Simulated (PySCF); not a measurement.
# C₃H₈BP: runs on many settings

Aim: see how C₃H₈BP (`[BH3-][P+]1(C)C=C1`) answers to the choice of functional, basis, grid and SCF options.

Programs: PySCF 2.14.0, with density-fitted response routines of our own. Each step states its level of theory. These are calculated values for one molecule, in the gas phase or a continuum, unless marked as measured. Atoms count from 0, in the outputs and in this text.

## (1) The starting structure

13 atoms, charge 0, multiplicity 1; geometry from: GFN2-xTB.

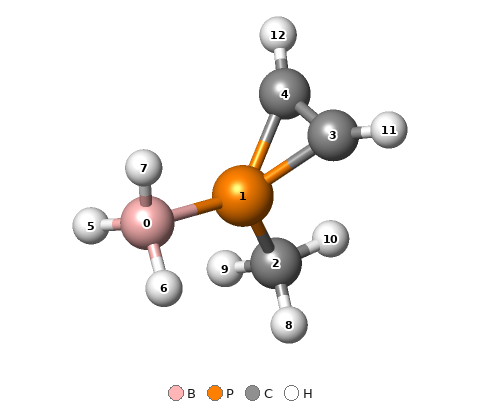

As it starts; boron pink, phosphorus orange, carbon grey, hydrogen white, atoms numbered.

## (2) NMR shieldings: PBE0/pcSseg-1

The job: settings as JSON, then the geometry in Å.

```
{"job": {"kind": "nmr", "xc": "PBE0", "basis": "pcSseg-1"}, "charge": 0, "multiplicity": 1}
B     -0.940535     1.780915    -0.243729
P      0.035385     0.109205    -0.013294
C     -0.834851    -1.516459     0.153839
C      1.678543    -0.120342     0.730621
C      1.719229    -0.277370    -0.579529
H     -1.562669     1.620349    -1.244411
H     -1.626511     1.854032     0.725023
H     -0.093911     2.609281    -0.314519
H     -1.507909    -1.468227     1.009159
H     -1.435200    -1.687356    -0.739361
H     -0.128965    -2.332784     0.285727
H      2.299682    -0.106423     1.600906
H      2.393325    -0.464334    -1.388161
```

Method: GIAO PBE0/pcSseg-1 NMR shielding, non-relativistic, gas phase.

Run with:

```
$ OMP_NUM_THREADS=1 python probes_run.py task.json out
```

One launch serves the whole session: the jobs run in the order shown.

Log:

```text
coarse grid: 10928 points
cycle   1  E = -484.8096102071  dE =  5.189e-01  |g| = 4.288e-01  |ddm| = 3.175e+00
cycle   2  E = -484.8217073707  dE = -1.210e-02  |g| = 3.846e-01  |ddm| = 1.043e+00
cycle   3  E = -484.8684287263  dE = -4.672e-02  |g| = 3.176e-02  |ddm| = 4.930e-01
cycle   4  E = -484.8686397113  dE = -2.110e-04  |g| = 1.563e-02  |ddm| = 6.030e-02
cycle   5  E = -484.8687058509  dE = -6.614e-05  |g| = 3.022e-03  |ddm| = 2.347e-02
cycle   6  E = -484.8687084097  dE = -2.559e-06  |g| = 1.285e-03  |ddm| = 5.687e-03
final grid: 99736 points
cycle   7  E = -484.8992112056  dE = -2.728e-05  |g| = 7.659e-03  |ddm| = 2.322e-02
cycle   8  E = -484.8992064975  dE =  4.708e-06  |g| = 8.835e-03  |ddm| = 1.565e-02
cycle   9  E = -484.8992266330  dE = -2.014e-05  |g| = 9.714e-04  |ddm| = 9.383e-03
cycle  10  E = -484.8992269270  dE = -2.940e-07  |g| = 1.561e-04  |ddm| = 1.373e-03
cycle  11  E = -484.8992269321  dE = -5.077e-09  |g| = 8.407e-05  |ddm| = 2.161e-04
cycle  12  E = -484.8992269339  dE = -1.759e-09  |g| = 2.324e-05  |ddm| = 8.736e-05
cycle  13  E = -484.8992269340  dE = -1.316e-10  |g| = 6.720e-06  |ddm| = 2.458e-05
converged SCF energy = -484.8992269340

GIAO shielding tensors (ppm)
atom      isotropic    diamagn.    paramagn.     s11        s22        s33       span
  0 B      145.244     188.697     -43.453    128.801    141.153    165.778     36.977
  1 P      473.536     964.724    -491.188    239.400    247.735    933.474    694.075
  2 C      161.745     254.138     -92.393    126.468    162.276    196.490     70.022
  3 C       37.354     262.302    -224.949   -110.277     38.635    183.702    293.979
  4 C       37.480     262.307    -224.828   -110.087     38.793    183.733    293.820
  5 H       30.247      28.524       1.724     27.083     29.379     34.280      7.197
  6 H       30.249      28.525       1.723     27.084     29.380     34.281      7.197
  7 H       31.346      28.657       2.689     27.718     29.085     37.236      9.517
  8 H       29.888      30.108      -0.220     26.187     27.782     35.696      9.509
  9 H       29.874      30.092      -0.218     26.185     27.762     35.674      9.489
 10 H       31.332      30.716       0.616     26.889     28.904     38.203     11.313
 11 H       22.728      32.855     -10.127     19.246     24.393     24.545      5.299
 12 H       22.735      32.856     -10.121     19.261     24.399     24.545      5.284
```

It took 10 s on 1 thread of AMD EPYC 7B13, shared host; peak memory 0.65 GiB.

The references, computed at this level on geometries of the same kind, shield at (ppm): ¹H TMS 31.72, ¹³C TMS 186.9, ³¹P H3PO4 318.4, ¹¹B BF3·OEt2 100.1. Their shielding less the atom's gives the shift. The references are single molecules in the gas phase, so shifts against H2O, NH3, PH3, H3PO4 or CFCl3 are not on the usual liquid scales and can be off by tens of ppm. Atoms listed in one row are averaged.

```tsv
atoms	environment	σ (ppm)	δ (ppm)	δ scaled to CDCl3
C3, C4	alkene CH	37.4	149.5	144.0
C2	methyl carbon bonded to P	161.7	25.2	22.7
H11, H12	hydrogen on an alkene CH	22.73	8.99	8.58
H8, H9, H10	hydrogen on a methyl carbon bonded to P	30.36	1.35	1.38
H5, H6, H7	hydrogen on a boron bonded to P	30.61	1.10	–
B0	boron bonded to P, 3 H	145.2	-45.2	–
P1	phosphorus bonded to 3 C, B, in a 3-membered ring	473.5	-155.2	–
```

The scaled column applies a straight-line fit of computed shieldings to shifts measured in CDCl3 (root-mean-square error 0.16 ppm for H, 1.9 ppm for C).

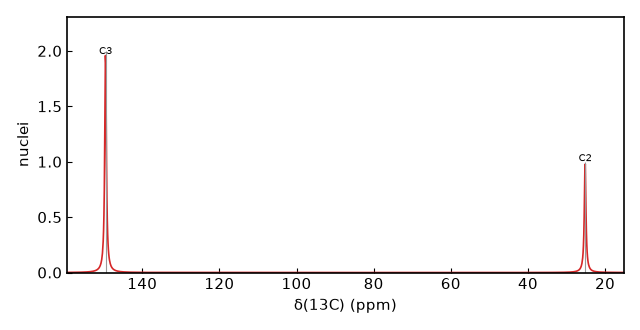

¹³C lines at the computed shifts, without couplings. Lines are broadened to a width of 0.50 ppm (Lorentzian).

Charges from the same density, by scheme (e):

```tsv
atoms	Mulliken	IAO	Hirshfeld	ESP fit
B0	-0.16	-0.66	-0.15	-0.32
P1	0.38	0.98	0.35	0.50
C2	-0.46	-0.64	-0.15	-0.55
C3, C4	-0.19	-0.31	-0.06	-0.22
```

ESP fit charges:

B0 -0.32; P1 0.50; C2 -0.55; C3 -0.21; C4 -0.23; H5 -0.04; H6 -0.04; H7 -0.04; H8 0.18; H9 0.18; H10 0.17; H11 0.20; H12 0.20

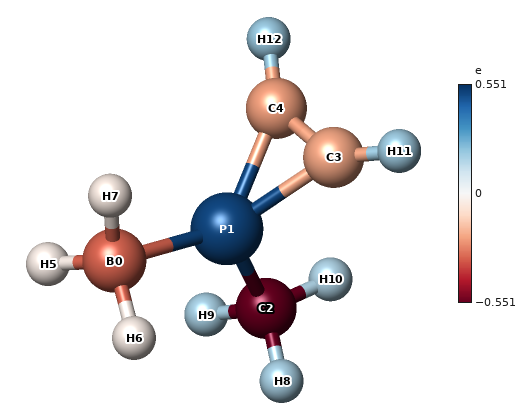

ESP fit charges, as colours on the atoms.

Mayer bond orders: B0–P1 0.77, P1–C2 0.96, P1–C3 0.95, C3–C4 1.66, C4–P1 0.95.

Ring of atoms P1, C3, C4: NICS(0) -21.3, NICS(1) -7.6, NICS(1)zz -15.6 ppm (means of both faces; NICS(1) differs between them: -8.9 and -6.2).

In rings of three or four atoms NICS is ruled by the nearby σ bonds, so it says little on aromaticity.

## (3) TDDFT and polarisability: PBE0/def2-SVPD

Settings changed since step 2:

```diff
@@ -1,2 +1,2 @@
-{"job": {"kind": "nmr", "xc": "PBE0", "basis": "pcSseg-1"}, "charge": 0, "multiplicity": 1}
+{"job": {"kind": "uv", "xc": "PBE0", "basis": "def2-SVPD", "nstates": 6, "ntriplets": 2}, "charge": 0, "multiplicity": 1}
 B     -0.940535     1.780915    -0.243729
```

Level: TDDFT PBE0/def2-SVPD, vertical, gas phase, core orbitals frozen in the response.

Log:

```text
coarse grid: 10928 points
cycle   1  E = -484.6154081449  dE =  4.790e-01  |g| = 4.032e-01  |ddm| = 5.272e+00
cycle   2  E = -484.6272272747  dE = -1.182e-02  |g| = 3.573e-01  |ddm| = 1.552e+00
cycle   3  E = -484.6712077402  dE = -4.398e-02  |g| = 3.260e-02  |ddm| = 6.942e-01
cycle   4  E = -484.6714436095  dE = -2.359e-04  |g| = 1.673e-02  |ddm| = 9.103e-02
cycle   5  E = -484.6715238408  dE = -8.023e-05  |g| = 3.227e-03  |ddm| = 3.421e-02
cycle   6  E = -484.6715270327  dE = -3.192e-06  |g| = 1.195e-03  |ddm| = 8.672e-03
final grid: 99736 points
cycle   7  E = -484.7322518520  dE = -2.711e-05  |g| = 7.511e-03  |ddm| = 9.408e-02
cycle   8  E = -484.7322471478  dE =  4.704e-06  |g| = 8.562e-03  |ddm| = 2.575e-02
cycle   9  E = -484.7322673219  dE = -2.017e-05  |g| = 9.694e-04  |ddm| = 1.456e-02
cycle  10  E = -484.7322676315  dE = -3.096e-07  |g| = 1.318e-04  |ddm| = 2.200e-03
cycle  11  E = -484.7322676350  dE = -3.509e-09  |g| = 7.475e-05  |ddm| = 3.057e-04
cycle  12  E = -484.7322676364  dE = -1.422e-09  |g| = 2.369e-05  |ddm| = 1.338e-04
cycle  13  E = -484.7322676366  dE = -1.402e-10  |g| = 6.716e-06  |ddm| = 4.262e-05
converged SCF energy = -484.7322676366

Static polarisability (au): isotropic 76.852, principal 65.318 75.273 89.965

Singlet excitations
state   eV       nm        f      main configurations
  1   5.4818    226.2   0.00659   H->L 0.90, H-3->L 0.09
  2   5.8027    213.7   0.00844   H-1->L 0.94
  3   6.2178    199.4   0.00094   H-2->L 0.97
  4   6.6006    187.8   0.00369   H-1->L+1 0.95
  5   6.9013    179.7   0.00090   H-3->L 0.89, H->L 0.09
  6   7.0114    176.8   0.00579   H-4->L 0.64, H-2->L+1 0.20

Triplet excitations (Tamm-Dancoff, eV): 4.2883 5.0026
```

It took 12 s on 1 thread of AMD EPYC 7B13, shared host; peak memory 0.72 GiB.

The orbitals next to the gap, with their largest atomic shares:

```tsv
orbital	eV	atoms
HOMO−3	-9.32	P1 26 %, B0 17 %, C3 13 %
HOMO−2	-8.38	B0 42 %, H7 29 %, H6 8 %
HOMO−1	-8.01	B0 20 %, P1 20 %, C3 16 %
HOMO	-7.95	B0 29 %, H6 15 %, H5 15 %
LUMO	-1.07	C3 38 %, C4 38 %, H11 6 %
LUMO+1	0.05	P1 35 %, C3 14 %, C4 14 %
LUMO+2	0.50	C2 24 %, B0 16 %, H10 10 %
```

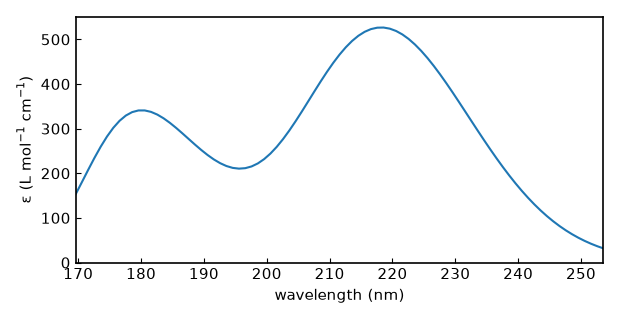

Absorption spectrum: each of the 6 states is a Gaussian band of 0.4 eV half-width at 1/e. Beyond the last state computed it falls off for lack of states.

Further results of this job:

```tsv
property	computed
dipole moment (D)	5.05
polarisability (Å³)	11.39
HOMO–LUMO gap (eV)	6.88
−ε(HOMO) (eV)	7.95
```

## (4) Shielding tensors: WP04/ANO-RCC-VDZP

Settings changed since step 3:

```diff
@@ -1,2 +1,2 @@
-{"job": {"kind": "uv", "xc": "PBE0", "basis": "def2-SVPD", "nstates": 6, "ntriplets": 2}, "charge": 0, "multiplicity": 1}
+{"job": {"kind": "nmr", "xc": "WP04", "basis": "ANO-RCC-VDZP", "pop": true, "grid": 3, "scf": {"damp": 0.2}}, "charge": 0, "multiplicity": 1}
 B     -0.940535     1.780915    -0.243729
```

Level: GIAO WP04/ANO-RCC-VDZP NMR shielding, non-relativistic, gas phase.

Log:

```text
damping 0.20 in the first 6 cycles
final grid: 154048 points
cycle   1  E = -492.4928065638  dE =  4.252e-01  |g| = 5.889e-01  |ddm| = 4.884e+00
cycle   2  E = -492.5578019122  dE = -6.500e-02  |g| = 3.837e-01  |ddm| = 9.896e-01
cycle   3  E = -492.5772996407  dE = -1.950e-02  |g| = 2.914e-01  |ddm| = 6.794e-01
cycle   4  E = -492.5826327332  dE = -5.333e-03  |g| = 2.544e-01  |ddm| = 5.431e-01
cycle   5  E = -492.5830544705  dE = -4.217e-04  |g| = 2.474e-01  |ddm| = 5.372e-01
cycle   6  E = -492.5524925578  dE =  3.056e-02  |g| = 4.001e-01  |ddm| = 7.343e-01
cycle   7  E = -492.4826776315  dE =  6.981e-02  |g| = 6.138e-01  |ddm| = 1.197e+00
cycle   8  E = -492.6011060777  dE = -1.184e-01  |g| = 3.147e-02  |ddm| = 7.535e-01
cycle   9  E = -492.6013045398  dE = -1.985e-04  |g| = 1.715e-02  |ddm| = 4.777e-02
cycle  10  E = -492.6013867114  dE = -8.217e-05  |g| = 3.557e-03  |ddm| = 2.108e-02
cycle  11  E = -492.6013900360  dE = -3.325e-06  |g| = 1.446e-03  |ddm| = 4.936e-03
cycle  12  E = -492.6013905626  dE = -5.266e-07  |g| = 4.519e-04  |ddm| = 1.743e-03
cycle  13  E = -492.6013906233  dE = -6.066e-08  |g| = 7.045e-05  |ddm| = 5.760e-04
cycle  14  E = -492.6013906247  dE = -1.423e-09  |g| = 2.392e-05  |ddm| = 1.003e-04
cycle  15  E = -492.6013906249  dE = -1.853e-10  |g| = 3.113e-06  |ddm| = 3.310e-05
converged SCF energy = -492.6013906249

GIAO shielding tensors (ppm)
atom      isotropic    diamagn.    paramagn.     s11        s22        s33       span
  0 B      138.998     194.311     -55.313    124.118    136.580    156.297     32.179
  1 P      481.328     979.478    -498.150    249.420    288.081    906.483    657.064
  2 C      156.687     242.690     -86.002    124.729    156.378    188.955     64.226
  3 C       39.651     253.524    -213.873    -93.746     35.877    176.822    270.568
  4 C       39.773     253.526    -213.753    -93.555     36.014    176.860    270.415
  5 H       30.920      31.774      -0.855     28.332     30.097     34.331      5.999
  6 H       30.921      31.778      -0.858     28.333     30.098     34.331      5.998
  7 H       31.946      31.602       0.343     28.887     29.907     37.043      8.156
  8 H       30.428      30.783      -0.355     27.133     28.689     35.461      8.328
  9 H       30.415      30.771      -0.356     27.124     28.675     35.445      8.321
 10 H       31.656      31.037       0.619     27.876     29.384     37.707      9.831
 11 H       22.922      32.264      -9.342     19.822     23.943     24.999      5.177
 12 H       22.928      32.261      -9.333     19.835     23.948     25.000      5.165
```

It took 29 s on 1 thread of AMD EPYC 7B13, shared host; peak memory 0.6 GiB.

Key values: σ C3 39.7, C2 156.7, B0 139.0, P1 481.3, H11 22.92, H8 30.83 ppm (means over like atoms).

## (5) Ultraviolet spectrum: LDA/6-31++G** in chloroform

Settings changed since step 4:

```diff
@@ -1,2 +1,2 @@
-{"job": {"kind": "nmr", "xc": "WP04", "basis": "ANO-RCC-VDZP", "pop": true, "grid": 3, "scf": {"damp": 0.2}}, "charge": 0, "multiplicity": 1}
+{"job": {"kind": "uv", "xc": "LDA", "basis": "6-31++G**", "solvent": "chloroform", "nstates": 25, "ntriplets": 2, "tda": false}, "charge": 0, "multiplicity": 1}
 B     -0.940535     1.780915    -0.243729
```

With the program's defaults for keys left out, this is: TDDFT LDA/6-31++G**, vertical, IEF-PCM chloroform (non-equilibrium linear response), core orbitals frozen in the response.

Log:

```text
coarse grid: 10928 points
cycle   1  E = -482.4957518432  dE =  3.936e-01  |g| = 6.101e-01  |ddm| = 4.268e+00
cycle   2  E = -482.4152350577  dE =  8.052e-02  |g| = 7.750e-01  |ddm| = 3.569e+00
cycle   3  E = -482.6115038459  dE = -1.963e-01  |g| = 5.317e-02  |ddm| = 2.366e+00
cycle   4  E = -482.6120498432  dE = -5.460e-04  |g| = 3.122e-02  |ddm| = 1.622e-01
cycle   5  E = -482.6123658187  dE = -3.160e-04  |g| = 7.061e-03  |ddm| = 8.455e-02
cycle   6  E = -482.6123799081  dE = -1.409e-05  |g| = 1.794e-03  |ddm| = 2.068e-02
cycle   7  E = -482.6123808591  dE = -9.510e-07  |g| = 6.134e-04  |ddm| = 4.857e-03
final grid: 99736 points
cycle   8  E = -482.5632601691  dE = -2.289e-05  |g| = 4.148e-03  |ddm| = 7.419e-02
cycle   9  E = -482.5632536920  dE =  6.477e-06  |g| = 6.367e-03  |ddm| = 1.588e-02
cycle  10  E = -482.5632641796  dE = -1.049e-05  |g| = 1.649e-03  |ddm| = 1.016e-02
cycle  11  E = -482.5632649133  dE = -7.337e-07  |g| = 3.416e-04  |ddm| = 2.400e-03
cycle  12  E = -482.5632649412  dE = -2.788e-08  |g| = 1.150e-04  |ddm| = 6.070e-04
cycle  13  E = -482.5632649456  dE = -4.404e-09  |g| = 1.573e-05  |ddm| = 2.747e-04
cycle  14  E = -482.5632649457  dE = -6.526e-11  |g| = 8.007e-06  |ddm| = 4.877e-05
converged SCF energy = -482.5632649457

Static polarisability (au): isotropic 97.555, principal 83.747 92.872 116.045

Singlet excitations
state   eV       nm        f      main configurations
  1   4.9482    250.6   0.00865   H->L 0.99
  2   5.2518    236.1   0.00826   H-1->L 0.68, H-2->L 0.25
  3   5.3826    230.3   0.00042   H-2->L 0.75, H-1->L 0.21
  4   6.1061    203.0   0.00243   H-3->L 0.98
  5   6.3068    196.6   0.00619   H-1->L+1 0.92
  6   6.4185    193.2   0.01375   H->L+2 0.95
  7   6.4796    191.3   0.22193   H->L+1 0.83
  8   6.5449    189.4   0.09769   H-1->L+2 0.97
  9   6.5627    188.9   0.00080   H-2->L+1 0.79, H-4->L 0.17
 10   6.6427    186.6   0.00743   H-4->L 0.60, H-2->L+1 0.17
 11   6.8851    180.1   0.02593   H->L+3 0.85
 12   6.9580    178.2   0.05569   H-2->L+2 0.98
 13   7.0205    176.6   0.03433   H-1->L+3 0.80, H-1->L+4 0.14
 14   7.2018    172.2   0.00830   H->L+4 0.86
 15   7.2539    170.9   0.00036   H->L+5 0.88
 16   7.3229    169.3   0.01701   H->L+6 0.96
 17   7.3355    169.0   0.11167   H-1->L+4 0.68, H-1->L+3 0.11, H-2->L+3 0.09
 18   7.3710    168.2   0.00003   H-1->L+5 0.96
 19   7.4592    166.2   0.01975   H-1->L+6 0.53, H-2->L+3 0.37
 20   7.4960    165.4   0.07871   H-2->L+3 0.44, H-1->L+6 0.39
 21   7.5168    164.9   0.00034   H->L+7 0.76, H-4->L+1 0.21
 22   7.6225    162.7   0.00214   H-3->L+2 0.83
 23   7.6519    162.0   0.00248   H-4->L+1 0.48, H->L+7 0.14, H-3->L+2 0.13
 24   7.6529    162.0   0.01445   H-2->L+4 0.51, H-3->L+1 0.20, H-1->L+7 0.16
 25   7.7326    160.3   0.01093   H-2->L+4 0.37, H-1->L+7 0.33, H-4->L+2 0.11

Triplet excitations (Tamm-Dancoff, eV): 4.4626 4.6727
```

Wall time 6.1 s (1 thread of AMD EPYC 7B13, shared host); peak memory 0.5 GiB.

In short: HOMO -6.79 eV, LUMO -1.99 eV; lowest singlet 4.95 eV.

(Continued in part 2 of 2.)
